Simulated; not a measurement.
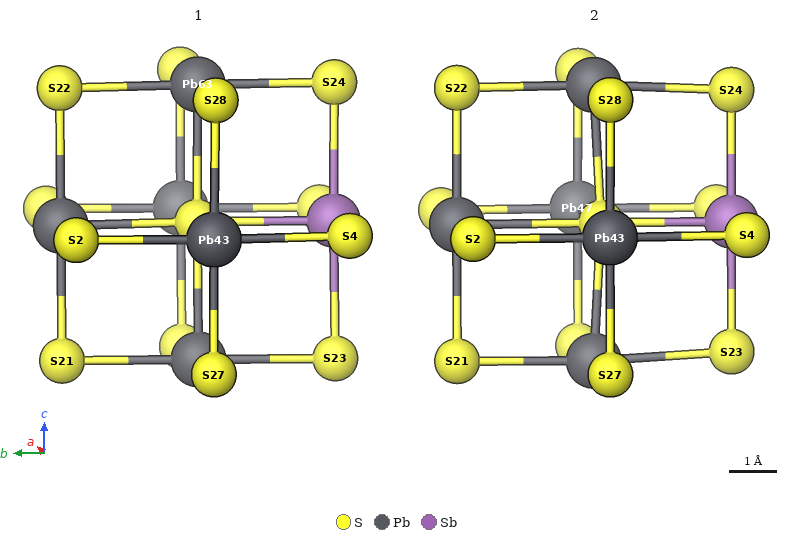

Two geometries of a defect cell of composition S32Pb31Sb (cell charge +2), drawn at one scale. One is the start of a relaxation, the other its converged end. The picture is a ball-and-stick view of the atoms within 5.0 Å of the atom that moves most (axes of the cell of the calculation (origin shifted)), seen from a free direction.

The calculation used DFT, PBEsol, PAW, plane waves. (plane-wave cutoff 420 eV; k-point mesh 1 × 1 × 1; mesh shifted by (0.25, 0.25, 0.25); collinear spin; atoms relaxed in a fixed cell; force threshold 0.03 eV/Å; at most 80 steps)

Which of the two is the end point?

Structure 2 is the relaxed one. The largest move is that of an S atom, 0.17 Å roughly along −b. Largest moves by element: S 0.17 Å, Pb 0.05 Å, Sb 0.05 Å. The cell stays as it was. Near-neighbour distances that change, for instance: S–Sb 2.964 → 2.793 Å, Pb–S 2.933 → 3.098 Å, S–Sb 2.964 → 2.827 Å, S–Sb 2.926 → 2.795 Å. Bond angles that change, for instance: Pb–S–Pb 179.0° → 173.9°, Pb–S–Pb 178.3° → 173.9°, Pb–S–Pb 91.2° → 87.0°. Over 3 geometry steps the energy falls by 0.381 eV per cell of the calculation. Largest force component: 0.65 eV/Å at the start, 0.015 eV/Å at the end. The program noted that the starting moments weren't kept.

Limits of the set-up: the cell is charged, on a uniform background, and energies carry no finite-size correction.

Cost: the PBEsol relaxation behind this (64 atoms in its input) took 11 s on one NVIDIA GB300 GPU, with 8 threads of Arm Neoverse V2. Command: `dft run in.yaml --threads 8 --pin off --max-ram 118750MiB --runs-dir r --events-out ev --progress --plain --backend cuda --devices 0,`. The host was shared with other jobs. The program was a development build.
